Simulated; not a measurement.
# Transmission over the surface Brillouin zone: Σ11(113) grain boundary in fcc Ir with Bi (substitutional)

Electrons pass Σ11(113) grain boundary in fcc Ir with Bi (substitutional) along the stacking direction (PBE). Each point is one wave vector in the plane, which is kept on the way through; one spin is counted, at the Fermi level. The mesh has 24 × 24 points. Spin–orbit coupling is left out, which changes the bands of Bi strongly. The cell repeats in the plane, so there is one such atom to every 12 Å².

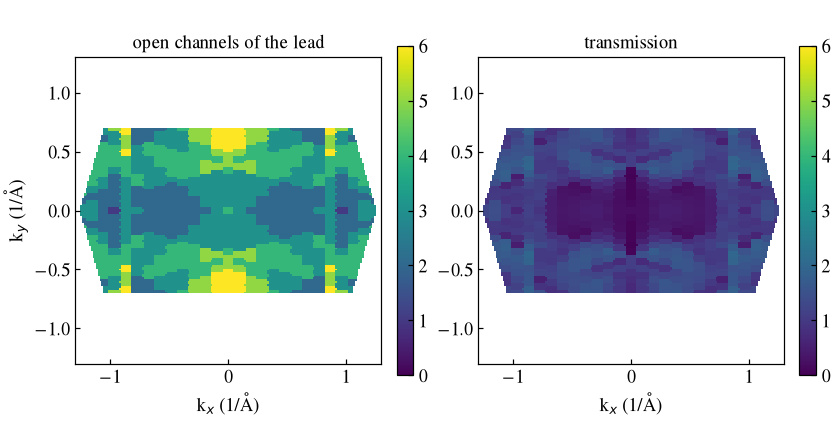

Averaged over the zone the lead offers 3.32 channels a cell and 1.0 pass, 31 %.

Unless a measurement is named, the values are calculated.

Cost of the run (SCF and transmission, PBE, BiIr37, 38 atoms, k-mesh 10×10×1, cutoff 420 eV): 9.8 min of wall time on 4 threads of Intel Xeon Platinum 8488C (Sapphire Rapids), shared host.
